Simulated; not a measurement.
**LaAg: a line through a two-coordinate scan**

Aim: follow the energy of LaAg (Pm-3m, No. 221; 2 atoms in the cell) along one coordinate, c/a of the conventional cell, with the other held at volume per atom = 25.86 Å³.

Computed with an electronic-structure code (DFT PBE, scalar-relativistic, plane waves, PAW, unless a step's input says otherwise).

20 further runs of the same task are left out: 20 set aside as unsound or not needed.

### 1 The structure to begin with

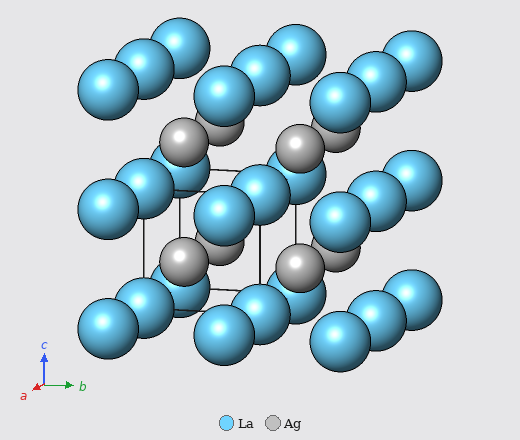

The starting structure, seen slightly off an axis (lanthanum blue, silver light grey). 2×2×2 cells are drawn. Atoms on the faces are drawn again on the opposite ones.

Structure file:

```
CELL_PARAMETERS angstrom
3.83060 0.00000 0.00000
0.00000 3.83060 0.00000
0.00000 0.00000 3.83060
ATOMIC_POSITIONS crystal
La 0.00000 0.00000 0.00000
Ag 0.50000 0.50000 0.50000
```

It is the result of an earlier relaxation at this level (volume 28.10 Å³/atom; gap on the mesh: none (metal)).

### 2 The scan

The energy is mapped over volume and the cell's shape.

- volume per atom: 7 values from 24.73 to 31.48 Å³
- c/a of the conventional cell: 9 values from 0.870 to 1.518

Nothing else is relaxed (symmetry fixes all fractional coordinates). Energies count from the relaxed crystal. Points are written as (first, second).

### 3 Point (25.86 Å³, 0.870)

The input, input.yaml:

```yaml
crystal:
  lattice:
    - [3.9023308321, 0.0, 0.0]
    - [0.0, 3.9023308321, 0.0]
    - [0.0, 0.0, 3.3958082901]
  atoms:
    - { symbol: La, position: [0.0, 0.0, 0.0] }
    - { symbol: Ag, position: [0.5, 0.5, 0.5] }
basis:
  ecutwfc: 420
kpoints:
  mp_grid: { grid: [14, 14, 14] }
hamiltonian:
  xc: pbe
scf:
  occupations: { method: gaussian, width: 0.15 }
output:
  forces: true
  stress: true
  eigenvalues: true
```

Command:

```bash
dft run input.yaml --threads 2 --pin off --max-ram 5120MiB --backend cpu --events-out ev --progress --plain --runs-dir out
```

The program printed, shortened:

```text
Warning: RAYON_NUM_THREADS=2 ignored (pool sized by the plan → 2); use --threads N
[...]
Pseudopotentials: kind: paw
Pseudopotential: La, paw, valence charge 11, recommended cutoff 420 eV (normal), La.paw
Pseudopotential: Ag, paw, valence charge 19, recommended cutoff 420 eV (normal), Ag.paw
Functional definition: PBE
[...]
Crystal: 2 atoms, lattice volume = 51.712 Å³
Basis set: ecut = 420 eV, 1043 PW (Γ), exchange–correlation on 54×54×48 points (8 copies of the dense FFT grid, shifted against one another)
Bands: 19, of which v1, the nominal top of the filled ones, is band 15 counted from 1 (14 counted from 0)
Symmetry: 16 space group operations
Space group: P4/mmm (ITA 123), of the structure as read, at distance tolerance 3.7e-5 Å
k-points: 288 of 2744
[...]
SCF iter   1: F=—  HF=-13841.096396 eV  |F-HF|=—  |Δ(HF+E_count)|=         —  Δρ=2.78e-3  dr2=3.80e-3  ethr=1.77e-3  ⟨swp⟩=3.0  Hψ=20172  notcnv=0
[...]
SCF iter   6: F=-13841.096568 eV  HF=-13841.096568 eV  |F-HF|=7.23e-9  |Δ(HF+E_count)|=   9.80e-8  Δρ=7.38e-6  dr2=2.40e-8  ethr=3.33e-10  ⟨swp⟩=7.1  Hψ=26520  notcnv=0
[...]
SCF converged after 6 iterations
Free energy (F): -13841.096568 eV
[...]
E sigma→0 (E₀):  -13841.084046 eV
Entropy (-TS):   -0.025043 eV (-12.522 meV/atom)
Fermi energy:    13.904354 eV
[...]
--- Forces (eV/Å), atoms counted from 1 ---
  atom   1  La     0.00000000     0.00000000     0.00000000
  atom   2  Ag    -0.00000000    -0.00000000     0.00000000
[...]
--- Stress (GPa, compression-positive) ---
        3.663647       0.000000       0.000000
        0.000000       3.663647       0.000000
        0.000000       0.000000       6.003042
  P = ⅓ Tr σ = 4.4434 GPa (44.434 kbar)
--- Band table (eV; the first three rows and the last of 288) ---
  k-point 0: bands = ["-78.5544", "-42.0247", "-42.0247", "-41.9764", "-19.0344", "-2.5096", "-2.5096", "-1.9450", "8.4102", "8.4498", "8.6982", "9.0090", "9.3084", "9.3084", "13.7928", "14.3214", "15.5026", "15.5026", "15.5963"]
[...]
```

Wall time 8.2 s (2 threads of Arm Neoverse V1, shared host); peak memory 0.51 GiB.

On the map this point reads 47 meV/atom.

### 4 Grid point (25.86 Å³, 0.933)

input.yaml, as its differences from that of step 3:

```diff
@@ -2,5 +2,5 @@
   lattice:
-    - [3.9023308321, 0.0, 0.0]
-    - [0.0, 3.9023308321, 0.0]
-    - [0.0, 0.0, 3.3958082901]
+    - [3.8130069697, 0.0, 0.0]
+    - [0.0, 3.8130069697, 0.0]
+    - [0.0, 0.0, 3.5567729014]
   atoms:
@@ -20 +20,5 @@
   eigenvalues: true
+  write_density: true
+  write_potential: true
+  elf: true
+  volumetric_format: npy
```

Command:

```bash
dft run input.yaml --threads 2 --pin off --max-ram 5120MiB --backend cpu --events-out ev --progress --plain --runs-dir out
```

The program printed, shortened:

```text
[...]
SCF converged after 6 iterations
Free energy (F): -13841.119638 eV
[...]
E sigma→0 (E₀):  -13841.107978 eV
Entropy (-TS):   -0.023320 eV (-11.660 meV/atom)
Fermi energy:    13.956401 eV
[...]
--- Forces (eV/Å), atoms counted from 1 ---
  atom   1  La     0.00000000     0.00000000     0.00000000
  atom   2  Ag     0.00000000    -0.00000000     0.00000000
[...]
--- Stress (GPa, compression-positive) ---
        4.571404       0.000000       0.000000
        0.000000       4.571404       0.000000
        0.000000       0.000000       5.487964
  P = ⅓ Tr σ = 4.8769 GPa (48.769 kbar)
--- Band table (eV; the first three rows and the last of 288) ---
  k-point 0: bands = ["-78.5374", "-42.0001", "-42.0001", "-41.9740", "-19.0258", "-2.4460", "-2.4460", "-2.1886", "8.4762", "8.4819", "8.6582", "9.1098", "9.2526", "9.2526", "13.9990", "14.2640", "15.5622", "15.5622", "15.6136"]
[...]
```

It took 11 s on 2 threads of Arm Neoverse V1, shared host; peak memory 0.51 GiB.

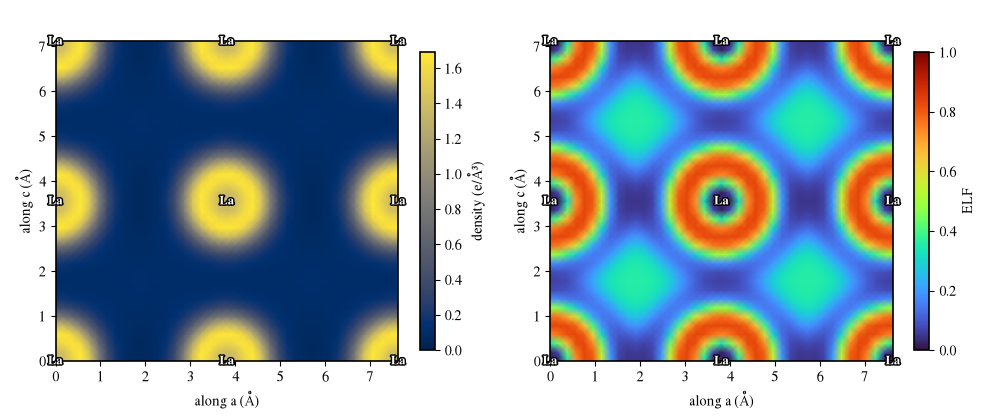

Density (left) and ELF (right) in a lattice plane of the grid's cell (edges 3.81 and 3.56 Å, at 0.000 of the third edge), which holds La. Only atoms in the plane are labelled. Both are smooth fields of the valence electrons: close to the nuclei they are not physical.

On the map this point reads 36 meV/atom.

### 5 Changing settings: xc_grid 4, eigensolver.kind davidson

input.yaml, as its differences from that of step 4:

```diff
@@ -10,2 +10,3 @@
   ecutwfc: 420
+  xc_grid: 4
 kpoints:
@@ -16,9 +17,6 @@
   occupations: { method: gaussian, width: 0.15 }
+  eigensolver: { kind: davidson }
 output:
   forces: true
+  eigenvalues: true
   stress: true
-  eigenvalues: true
-  write_density: true
-  write_potential: true
-  elf: true
-  volumetric_format: npy
```

Command:

```bash
dft run input.yaml --threads 2 --pin off --max-ram 5120MiB --backend cpu --events-out ev --progress --plain --runs-dir out
```

The program printed, shortened:

```text
Warning: RAYON_NUM_THREADS=2 ignored (pool sized by the plan → 2); use --threads N
[...]
Pseudopotentials: kind: paw
Pseudopotential: La, paw, valence charge 11, recommended cutoff 420 eV (normal), La.paw
Pseudopotential: Ag, paw, valence charge 19, recommended cutoff 420 eV (normal), Ag.paw
Functional definition: PBE
[...]
Crystal: 2 atoms, lattice volume = 51.712 Å³
Basis set: ecut = 420 eV, 1003 PW (Γ), exchange–correlation on 108×108×96 points (64 copies of the dense FFT grid, shifted against one another)
Bands: 19, of which v1, the nominal top of the filled ones, is band 15 counted from 1 (14 counted from 0)
Symmetry: 16 space group operations
Space group: P4/mmm (ITA 123), of the structure as read, at distance tolerance 3.7e-5 Å
k-points: 288 of 2744
[...]
SCF iter   1: F=—  HF=-13841.118524 eV  |F-HF|=—  |Δ(HF+E_count)|=         —  Δρ=1.80e-3  dr2=1.77e-3  ethr=1.77e-3  ⟨swp⟩=5.3  Hψ=24507  notcnv=0
[...]
SCF iter   7: F=-13841.119640 eV  HF=-13841.119640 eV  |F-HF|=7.28e-9  |Δ(HF+E_count)|=   5.44e-8  Δρ=4.18e-6  dr2=1.26e-8  ethr=5.08e-10  ⟨swp⟩=4.9  Hψ=15092  notcnv=0
[...]
SCF converged after 7 iterations
Free energy (F): -13841.119640 eV
[...]
E sigma→0 (E₀):  -13841.107980 eV
Entropy (-TS):   -0.023319 eV (-11.659 meV/atom)
Fermi energy:    13.956434 eV
[...]
--- Forces (eV/Å), atoms counted from 1 ---
  atom   1  La     0.00000000     0.00000000     0.00000000
  atom   2  Ag     0.00000000     0.00000000     0.00000000
[...]
--- Stress (GPa, compression-positive) ---
        4.571430       0.000000       0.000000
        0.000000       4.571430       0.000000
        0.000000       0.000000       5.488644
  P = ⅓ Tr σ = 4.8772 GPa (48.772 kbar)
--- Band table (eV; the first three rows and the last of 288) ---
  k-point 0: bands = ["-78.5375", "-42.0002", "-42.0002", "-41.9742", "-19.0257", "-2.4459", "-2.4459", "-2.1885", "8.4761", "8.4818", "8.6582", "9.1097", "9.2524", "9.2524", "13.9991", "14.2641", "15.5623", "15.5623", "15.6138"]
[...]
```

Wall time 13 s (2 threads of Arm Neoverse V1, shared host); peak memory 0.5 GiB.

| run | ending | energy change | pressure (GPa) | gap (eV) | force (eV/Å) | cycles | time |
| --- | --- | --- | --- | --- | --- | --- | --- |
| step 4 | converged | 0 | 4.9 | 0.00 | 0.00 | 6 | 11 s |
| variant | converged | 0.0 meV/atom | 4.9 | 0.00 | 0.00 | 7 | 13 s |

Changing the numerical grids and solver hardly moves the energy: 0.0 meV/atom.

### 6 The run at (25.86 Å³, 1.000)

The input, input.yaml:

```yaml
crystal:
  lattice:
    - [3.7256076062, 0.0, 0.0]
    - [0.0, 3.7256076062, 0.0]
    - [0.0, 0.0, 3.7256076062]
  atoms:
    - { symbol: La, position: [0.0, 0.0, 0.0] }
    - { symbol: Ag, position: [0.5, 0.5, 0.5] }
basis:
  ecutwfc: 420
kpoints:
  mp_grid: { grid: [14, 14, 14] }
hamiltonian:
  xc: pbe
scf:
  occupations: { method: gaussian, width: 0.15 }
output:
  forces: true
  stress: true
  eigenvalues: true
```

Command:

```bash
dft run input.yaml --threads 2 --pin off --max-ram 5120MiB --backend cpu --events-out ev --progress --plain --runs-dir out
```

The program printed, shortened:

```text
Warning: RAYON_NUM_THREADS=2 ignored (pool sized by the plan → 2); use --threads N
[...]
Pseudopotentials: kind: paw
Pseudopotential: La, paw, valence charge 11, recommended cutoff 420 eV (normal), La.paw
Pseudopotential: Ag, paw, valence charge 19, recommended cutoff 420 eV (normal), Ag.paw
Functional definition: PBE
[...]
Crystal: 2 atoms, lattice volume = 51.712 Å³
Basis set: ecut = 420 eV, 1021 PW (Γ), exchange–correlation on 50×50×50 points (8 copies of the dense FFT grid, shifted against one another)
Bands: 19, of which v1, the nominal top of the filled ones, is band 15 counted from 1 (14 counted from 0)
Symmetry: 48 space group operations
Space group: Pm-3m (ITA 221), of the structure as read, at distance tolerance 3.7e-5 Å
k-points: 120 of 2744
[...]
SCF iter   1: F=—  HF=-13841.125379 eV  |F-HF|=—  |Δ(HF+E_count)|=         —  Δρ=1.57e-3  dr2=1.45e-3  ethr=1.77e-3  ⟨swp⟩=3.2  Hψ=7953  notcnv=0
[...]
SCF iter   6: F=-13841.125475 eV  HF=-13841.125475 eV  |F-HF|=1.89e-9  |Δ(HF+E_count)|=   3.54e-8  Δρ=4.34e-6  dr2=1.13e-8  ethr=3.33e-10  ⟨swp⟩=6.0  Hψ=9918  notcnv=0
[...]
SCF converged after 6 iterations
Free energy (F): -13841.125475 eV
[...]
E sigma→0 (E₀):  -13841.113824 eV
Entropy (-TS):   -0.023301 eV (-11.651 meV/atom)
Fermi energy:    13.986240 eV
[...]
--- Forces (eV/Å), atoms counted from 1 ---
  atom   1  La     0.00000000     0.00000000     0.00000000
  atom   2  Ag     0.00000000     0.00000000     0.00000000
[...]
--- Stress (GPa, compression-positive) ---
        5.007167       0.000000       0.000000
        0.000000       5.007167       0.000000
        0.000000       0.000000       5.007167
  P = ⅓ Tr σ = 5.0072 GPa (50.072 kbar)
--- Band table (eV; the first three rows and the last of 120) ---
  k-point 0: bands = ["-78.5357", "-41.9896", "-41.9896", "-41.9896", "-19.0223", "-2.3714", "-2.3714", "-2.3714", "8.4942", "8.4942", "8.6388", "9.2006", "9.2006", "9.2006", "14.1599", "14.1599", "15.6254", "15.6254", "15.6254"]
[...]
```

Wall time 3.6 s (2 threads of Arm Neoverse V1, shared host); peak memory 0.4 GiB.

Energy on the map's scale: 33 meV/atom.

(Part 1 of 2 ends here.)
